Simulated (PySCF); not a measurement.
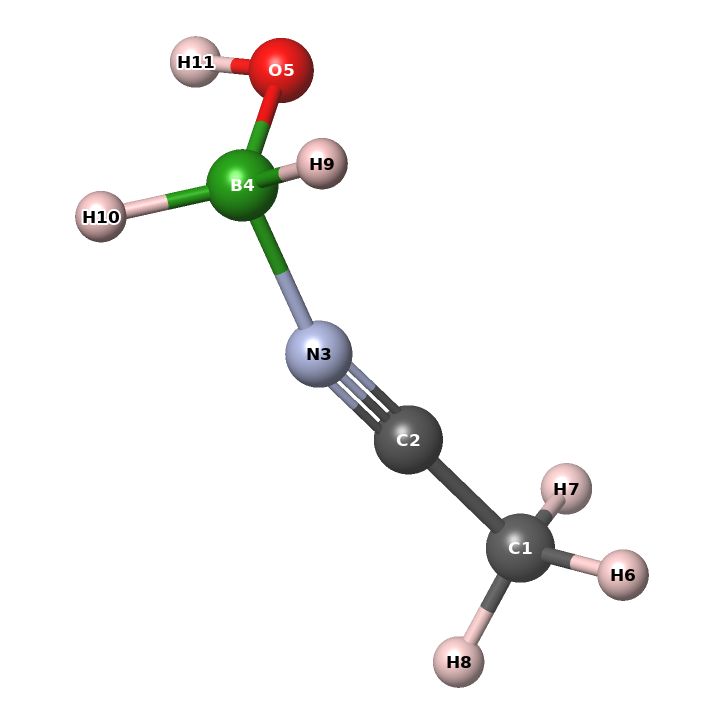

Computed geometry: GFN2-xTB optimisation. No frequency run is at hand to confirm it as a minimum. Method: delta-SCF UKS SCAN, pcX-2 on the ionised atom, pcseg-1 elsewhere, spin-free X2C (PySCF 2.14.0).

Give the core-electron binding energies (to vacuum) of C1 1s, C2 1s, N3 1s, B4 1s, O5 1s.

```tsv
atom	level	binding energy (eV)
C1	1s	293.2
C2	1s	293.1
N3	1s	406.6
B4	1s	194.9
O5	1s	537.1
```

The geometry is semi-empirical. Around B such bond lengths and angles can be off by a tenth of an ångström or more and by several degrees, and values that hang on the shape move with them.

Run time: the PySCF run behind this (11 atoms in its input) took 23 s of wall time on one thread of Arm Neoverse V1, with a peak memory of 0.45 GiB. The host was shared, so the time is rough.
